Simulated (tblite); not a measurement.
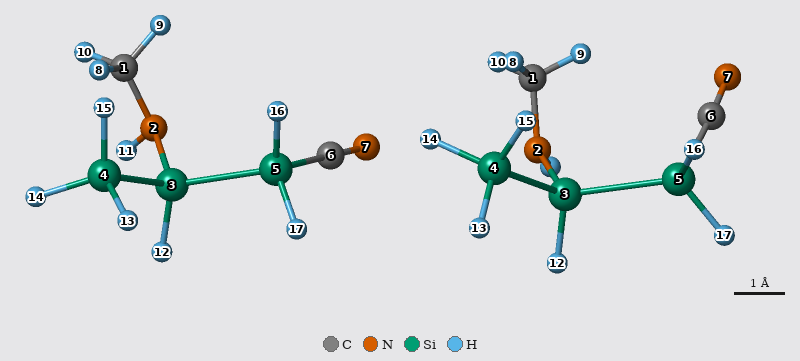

Two geometries of C₂H₁₀N₂Si₃, drawn at one scale. One is the start of a relaxation, the other its converged end. A ball-and-stick model, seen from a free direction.

These are results of tblite, GFN2-xTB geometry optimisation, gas phase, not measurements. 

> Which one is relaxed?

The right one is the relaxed one. The atom that moves furthest after the best rigid fit is N7 (1.63 Å). By element the largest moves are N 1.63 Å, H 1.18 Å, C 0.89 Å, Si 0.34 Å. Some distances before and after: Si3–Si4 2.209 → 2.321 Å, Si3–Si5 2.244 → 2.346 Å, N2–Si3 1.793 → 1.729 Å, Si5–C6 1.825 → 1.869 Å. Among the angles between lasting bonds that change: Si3–Si5–H17 108.4° → 118.8°, C1–N2–Si3 113.2° → 122.7°, C6–Si5–H16 110.4° → 102.5°. Among other motions, groups turn about Si3–Si4 by about 45°, Si3–Si5 by about 40°. After 238 geometry steps the energy has fallen by 16.2 kcal/mol.

Cost: the GFN2-xTB geometry optimisation behind this (17 atoms in its input) needed 1.6 s on one thread of Arm Neoverse V2, with a peak memory of 0.18 GiB. The host was shared with other jobs.
